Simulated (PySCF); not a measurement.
# C$_{8}$H$_{20}$O$_{2}$Si (SMILES CCO[Si](CC)(CC)OCC): what the fields show

The calculation's input:

```
{"job": {"kind": "nmr", "xc": "PBE0", "basis": "pcSseg-1"}, "charge": 0, "multiplicity": 1}
Si     0.189827    -0.070707     0.253203
C      0.260282     0.128937     2.113467
C      0.237488     1.571925     2.614721
H      1.147887    -0.405552     2.496600
H     -0.612248    -0.422235     2.507475
H      0.204704     1.620159     3.714564
H      1.126593     2.134260     2.289955
H     -0.641277     2.106112     2.223660
C      1.840925     0.110886    -0.622521
C      2.509063     1.474280    -0.458120
H      1.663199    -0.106733    -1.691012
H      2.512611    -0.693137    -0.271006
H      3.438259     1.552800    -1.044389
H      1.842161     2.288835    -0.781897
H      2.771336     1.673767     0.592820
O     -0.883897     1.076717    -0.285254
C     -1.331582     1.193170    -1.613835
C     -2.455363     2.200720    -1.680150
H     -0.499695     1.513471    -2.272046
H     -1.676176     0.211164    -1.986858
H     -2.817447     2.316496    -2.713056
H     -3.296562     1.877730    -1.048684
H     -2.114752     3.182189    -1.317388
O     -0.476197    -1.544854    -0.163555
C      0.052613    -2.814231     0.110523
C     -0.917847    -3.876220    -0.352234
H      1.027278    -2.949383    -0.399322
H      0.245104    -2.931434     1.195558
H     -0.526906    -4.884500    -0.147476
H     -1.882914    -3.761822     0.163530
H     -1.097899    -3.783532    -1.433785
```

Command:

```sh
OMP_NUM_THREADS=2 python probes_run.py task.json out
```

Geometry: PBE0-D3(BJ)/def2-SVP.

Level of theory: PBE0/pcSseg-1, SCF density, gas phase, non-relativistic (PySCF).

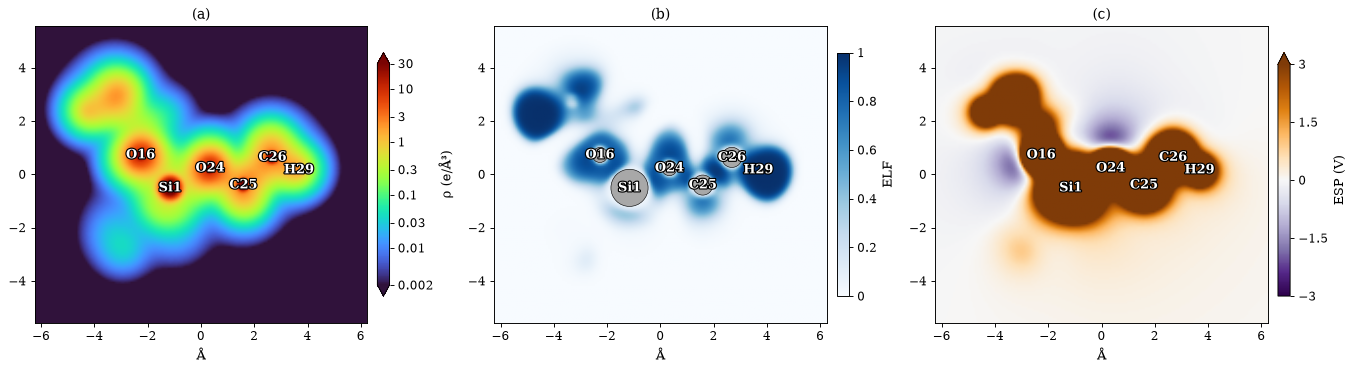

Figure 1. (a) total electron density; (b) electron localisation function; (c) molecular electrostatic potential on the plane of atoms Si1, O24 and C25. Grey discs cover the atomic cores in the ELF map.

Describe what can be read from this map.

- The section cuts through Si, O, C and H sites.
- C–O (1.40 Å): the density is about 2 e/Å³ at the midpoint, with its minimum of 1.8 e/Å³ about 0.5 Å from C; the ELF peaks at about 0.85 between the atoms, as expected for a shared but strongly polarised pair.
- C–C (1.51 Å): ρ is about 1.7 e/Å³ halfway; the ELF peaks at about 0.95 between the atoms (a shared electron pair).
- Si–O (1.66 Å): the density is about 1.1 e/Å³ at the midpoint; the ELF peaks at about 0.85 between the atoms, as expected for a shared but strongly polarised pair.
- C–H (1.10 Å): the density is about 1.9 e/Å³ at the midpoint; the ELF climbs to about 1 towards the hydrogen, as it does in any bond to H: a covalent bond by its length.
- The ELF also peaks beside O16 and O24, away from the bonds: lone-pair regions.
- In this plane, outside the dense part of the molecule, the potential is most negative (−2.0 V) near O24.

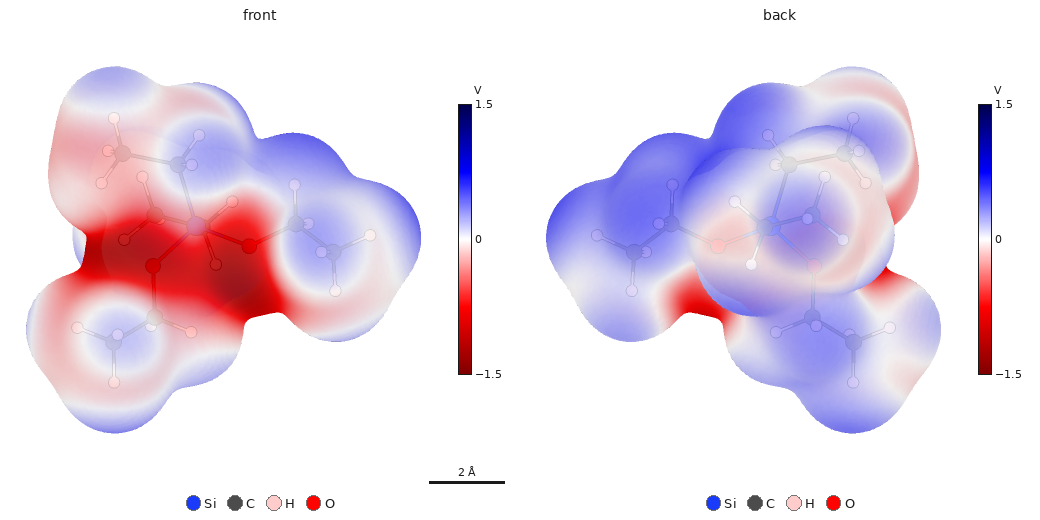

Figure 2. The molecular electrostatic potential painted on the density surface at 0.001 e/bohr³, seen from the front and from behind; the colour scale runs from red (negative) to blue (positive).

Where is the surface potential most negative and most positive?

The most negative region (about −1.2 V) lies over O16 and O24, the most positive (about +0.6 V) over the C, H and Si atoms.

Time and hardware: the PBE0/pcSseg-1 NMR shielding run behind this (31 atoms in its input) took 1.7 min (wall time) on 2 threads of AMD EPYC 7R43, with a peak memory of 2.3 GiB. The host was shared with other jobs, which can slow a run.
